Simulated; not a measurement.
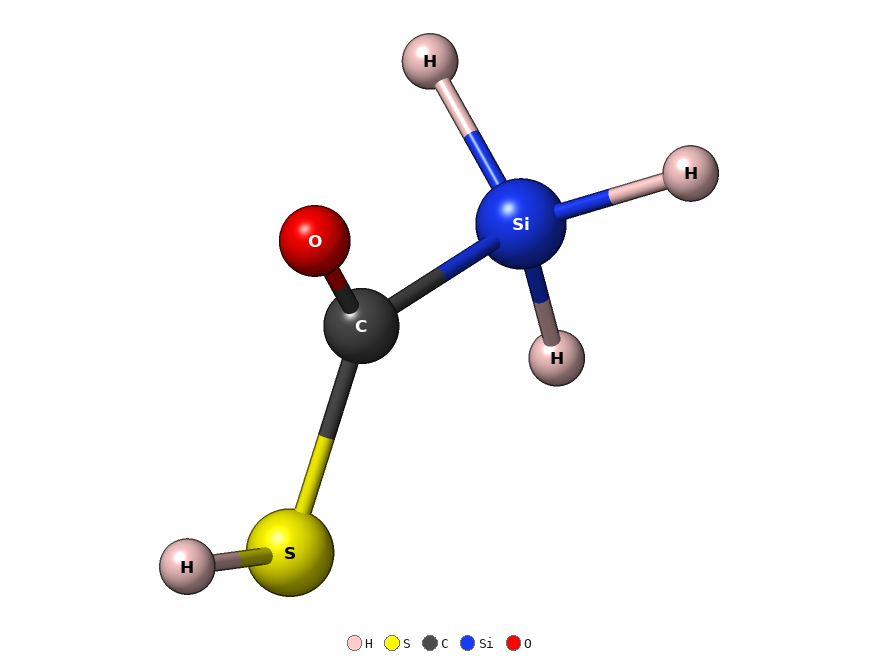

Harmonic vibrations computed with RKS PBE0-D4/def2-TZVP at a stationary point of the same level.

Is this a minimum or a saddle point?

A minimum: no imaginary frequency, and the lowest mode lies at 69 cm⁻¹.

List the wavenumbers.

18 modes: 69, 174, 331, 360, 463, 482, 582, 673, 780, 883, 933, 934, 988, 1756, 2239, 2257, 2262, 2686 cm⁻¹.

Run time: the PBE0-D4/def2-TZVP vibrational analysis behind this (8 atoms in its input) took 63 s on 4 threads of Arm Neoverse V1. The host was shared, and the program was a development build.
